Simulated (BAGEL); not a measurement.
**C2HFN− (SMILES N#C[CH-]F): HF/3-21G (density fitting with qzvpp-jkfit)**

What is the energy change on altering one bond length of C2HFN− at HF/3-21G (density fitting with qzvpp-jkfit)? 

The calculation is run with BAGEL 1.2.2.

2 further runs of the same task are left out: 2 set aside as unsound or not needed.

## Step 1: Starting point

C2HFN− has 5 atoms, charge -1, and is taken as a singlet. As SMILES, `N#C[CH-]F`. The coordinates come from a GFN2-xTB relaxation.

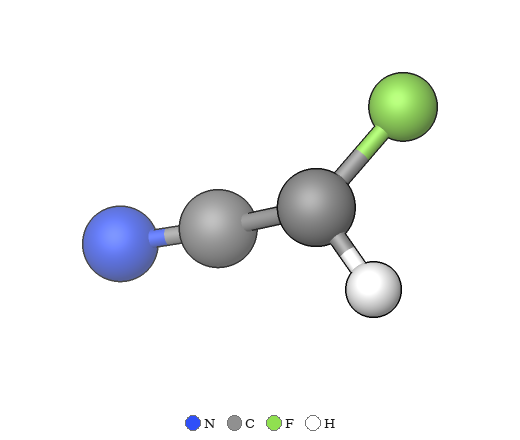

The structure, seen from a chosen angle (nitrogen blue, carbon grey, fluorine green, hydrogen white).

## Step 2: A single-point energy at HF/3-21G (density fitting with qzvpp-jkfit)

The input, job.json:

```json
{ "bagel" : [

{
  "title" : "molecule",
  "basis" : "3-21g",
  "df_basis" : "qzvpp-jkfit",
  "angstrom" : true,
  "geometry" : [
    { "atom" : "N", "xyz" : [   -0.653610,   -1.093230,    1.547250 ] },
    { "atom" : "C", "xyz" : [   -0.266930,   -0.468610,    0.631480 ] },
    { "atom" : "C", "xyz" : [    0.333310,    0.396590,   -0.232200 ] },
    { "atom" : "F", "xyz" : [   -0.551190,    1.159840,   -1.083500 ] },
    { "atom" : "H", "xyz" : [    1.138420,    0.005420,   -0.863030 ] }
  ]
},
{
  "title" : "hf",
  "charge" : -1
},
{
  "title" : "print",
  "file" : "orbitals.molden",
  "orbitals" : true
}

]}
```

Command:

```console
$ BAGEL_NUM_THREADS=1 BAGEL job.json > job.out
```

The log of the run:

```text
* using 1 threads per process

  ===============================================================
  ===============================================================

  *** Geometry ***

  { "atom" : "N", "xyz" : [     -1.235144,     -2.065905,      2.923879 ] },
  { "atom" : "C", "xyz" : [     -0.504425,     -0.885545,      1.193324 ] },
  { "atom" : "C", "xyz" : [      0.629865,      0.749446,     -0.438794 ] },
  { "atom" : "F", "xyz" : [     -1.041598,      2.191780,     -2.047518 ] },
  { "atom" : "H", "xyz" : [      2.151302,      0.010242,     -1.630890 ] },

  Number of auxiliary basis functions:      322

  Since a DF basis is specified, we compute 2- and 3-index integrals:
    o Being stored without compression. Storage requirement is 0.004 GB

  Number of basis functions:       38
  Number of electrons      :       29

    * METHOD: MOLECULE                             0.07

  *** RHF ***

  === Nuclear Repulsion ===
    90.9971738764

      * DIIS with orbital gradients will be used.

  === RHF iteration (3-21g) ===
      0       -228.69846671          0.03527054           0.01
      1       -228.77467109          0.02851419           0.01
      2       -228.85408023          0.00380831           0.01
      3       -228.85674492          0.00171193           0.01
      4       -228.85731205          0.00049532           0.01
      5       -228.85740061          0.00023176           0.01
      6       -228.85742553          0.00010838           0.01
      7       -228.85743312          0.00004415           0.01
      8       -228.85743427          0.00002644           0.01
      9       -228.85743461          0.00001246           0.01
     10       -228.85743466          0.00000537           0.01
     11       -228.85743468          0.00000302           0.01
     12       -228.85743468          0.00000129           0.01
     13       -228.85743468          0.00000056           0.01
     14       -228.85743468          0.00000025           0.01
     15       -228.85743468          0.00000011           0.01
     16       -228.85743468          0.00000006           0.01
     17       -228.85743468          0.00000004           0.01
     18       -228.85743468          0.00000001           0.01
     19       -228.85743468          0.00000001           0.01
    * SCF iteration converged.

    * Permanent dipole moment:
           (   -0.188689,    -0.097443,     0.851680) a.u.

    * METHOD: HF                                   0.24

    * METHOD: PRINT                                0.00

  ===============================================================
```

Run time: 0.42 s. Hardware: 1 thread of Arm Neoverse V1, shared host.

## Step 3: The distorted shape, same level

The input, input.json:

```json
{ "bagel" : [

{
  "title" : "molecule",
  "basis" : "3-21g",
  "df_basis" : "qzvpp-jkfit",
  "angstrom" : true,
  "geometry" : [
    { "atom" : "N", "xyz" : [   -0.769608,   -1.280607,    1.821968 ] },
    { "atom" : "C", "xyz" : [   -0.266930,   -0.468610,    0.631480 ] },
    { "atom" : "C", "xyz" : [    0.333310,    0.396590,   -0.232200 ] },
    { "atom" : "F", "xyz" : [   -0.551190,    1.159840,   -1.083500 ] },
    { "atom" : "H", "xyz" : [    1.138420,    0.005420,   -0.863030 ] }
  ]
},
{ "title" : "hf", "charge" : -1 },
{ "title" : "print", "file" : "orbitals.molden", "orbitals" : true }

]}
```

Command:

```console
$ BAGEL_NUM_THREADS=1 BAGEL input.json > input.out
```

The log of the run:

```text
* using 1 threads per process

  ===============================================================
  ===============================================================

  *** Geometry ***

  { "atom" : "N", "xyz" : [     -1.454348,     -2.419997,      3.443021 ] },
  { "atom" : "C", "xyz" : [     -0.504425,     -0.885545,      1.193324 ] },
  { "atom" : "C", "xyz" : [      0.629865,      0.749446,     -0.438794 ] },
  { "atom" : "F", "xyz" : [     -1.041598,      2.191780,     -2.047518 ] },
  { "atom" : "H", "xyz" : [      2.151302,      0.010242,     -1.630890 ] },

  Number of auxiliary basis functions:      322

  Since a DF basis is specified, we compute 2- and 3-index integrals:
    o Being stored without compression. Storage requirement is 0.004 GB

  Number of basis functions:       38
  Number of electrons      :       29

    * METHOD: MOLECULE                             0.07

  *** RHF ***

  === Nuclear Repulsion ===
    84.5941020085

      * DIIS with orbital gradients will be used.

  === RHF iteration (3-21g) ===
      0       -228.50362602          0.04238111           0.01
      1       -228.37943925          0.05563621           0.01
      2       -228.71097078          0.00739983           0.01
      3       -228.71946228          0.00295155           0.01
      4       -228.72245735          0.00153257           0.01
      5       -228.72411887          0.00105499           0.01
      6       -228.72513861          0.00049576           0.01
      7       -228.72535786          0.00020163           0.01
      8       -228.72537394          0.00010699           0.01
      9       -228.72537716          0.00008237           0.01
     10       -228.72538083          0.00003873           0.01
     11       -228.72538182          0.00002862           0.01
     12       -228.72538284          0.00002144           0.01
     13       -228.72538355          0.00001506           0.01
     14       -228.72538392          0.00000919           0.01
     15       -228.72538408          0.00000368           0.01
     16       -228.72538409          0.00000225           0.01
     17       -228.72538409          0.00000157           0.01
     18       -228.72538409          0.00000071           0.01
     19       -228.72538409          0.00000038           0.01
     20       -228.72538409          0.00000015           0.01
     21       -228.72538409          0.00000010           0.01
     22       -228.72538409          0.00000006           0.01
     23       -228.72538409          0.00000005           0.01
     24       -228.72538409          0.00000005           0.01
     25       -228.72538409          0.00000003           0.01
     26       -228.72538409          0.00000002           0.01
     27       -228.72538409          0.00000001           0.01
    * SCF iteration converged.

    * Permanent dipole moment:
           (   -0.475020,    -0.457642,     1.128322) a.u.

    * METHOD: HF                                   0.31

    * METHOD: PRINT                                0.00

  ===============================================================
```

Wall time 0.5 s (1 thread of Arm Neoverse V1, shared host).

## Step 4: What came out

Level: HF/3-21G (density fitting with qzvpp-jkfit).

| quantity | value |
| --- | --- |
| first shape: total energy | -228.85743 Eh |
| first shape: HOMO energy | -1.40 eV |
| first shape: LUMO energy | 11.37 eV |
| first shape: HOMO–LUMO gap (to an unbound level, set by the basis) | 12.77 eV |
| distorted shape: total energy | -228.72538 Eh |
| distorted shape: HOMO energy | -2.39 eV |
| distorted shape: LUMO energy | 9.32 eV |
| distorted shape: HOMO–LUMO gap (to an unbound level, set by the basis) | 11.71 eV |
| energy change with the N1–C2 bond stretched from 1.174 to 1.526 Å | 3.593 eV |

What this shows: With the N1–C2 bond stretched from 1.174 to 1.526 Å the energy rises by 3.59 eV (83 kcal/mol). The first shape isn't relaxed at this level, so the change isn't measured from a minimum.
